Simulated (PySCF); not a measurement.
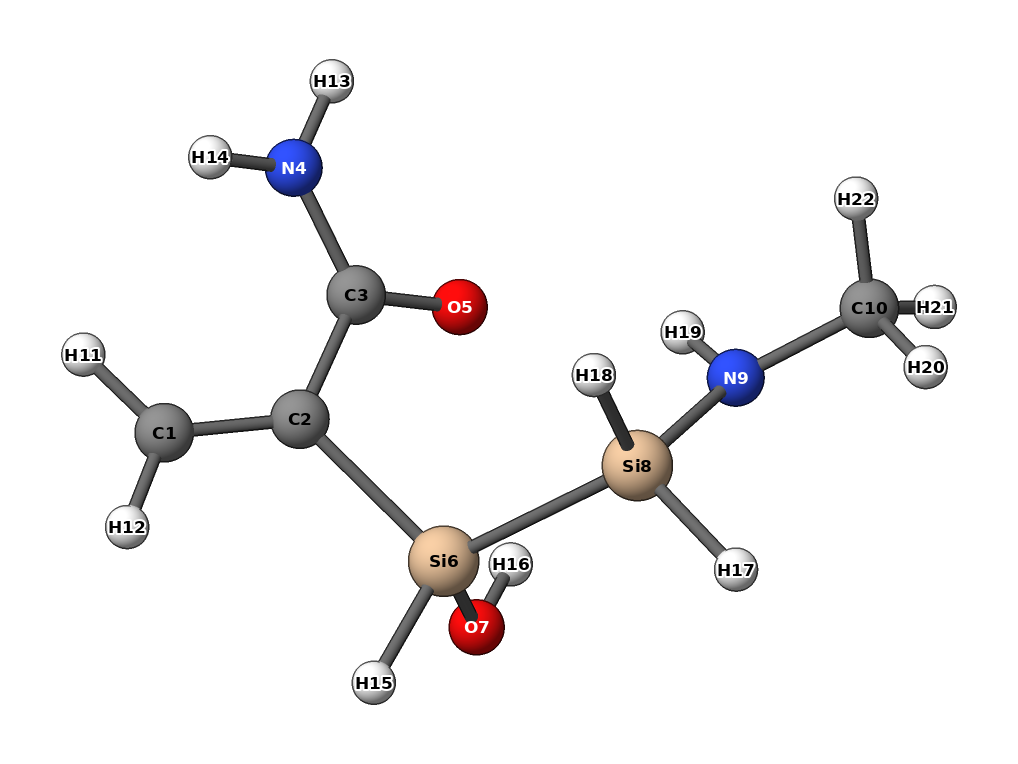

The questions are on ESP-fitted charges. The geometry was computed by an optimisation with GFN2-xTB. No frequency run is at hand to confirm it as a minimum. Method: PBE0/pcSseg-1, gas phase (PySCF 2.14.0).

Which atom carries the highest charge (most positive or least negative)?

C3 (0.86 e).

And the lowest?

N4 (−0.98 e).

Give the ESP-fitted charges atom by atom.

```
atom  value (e)
  C1      −0.32
  C2      −0.25
  C3       0.86
  N4      −0.98
  O5      −0.61
 Si6       0.40
  O7      −0.60
 Si8       0.18
  N9      −0.48
 C10      −0.23
 H11       0.16
 H12       0.18
 H13       0.43
 H14       0.42
 H15      −0.06
 H16       0.40
 H17      −0.05
 H18      −0.10
 H19       0.34
 H20       0.13
 H21       0.09
 H22       0.10
```

The geometry is semi-empirical. Around Si such bond lengths and angles can be off by a tenth of an ångström or more and by several degrees, and values that hang on the shape move with them.

The PBE0/pcSseg-1 NMR shielding run behind this (22 atoms in its input) took 2 min of wall time on one thread of Arm Neoverse N1, with a peak memory of 1 GiB. The host was shared with other jobs.
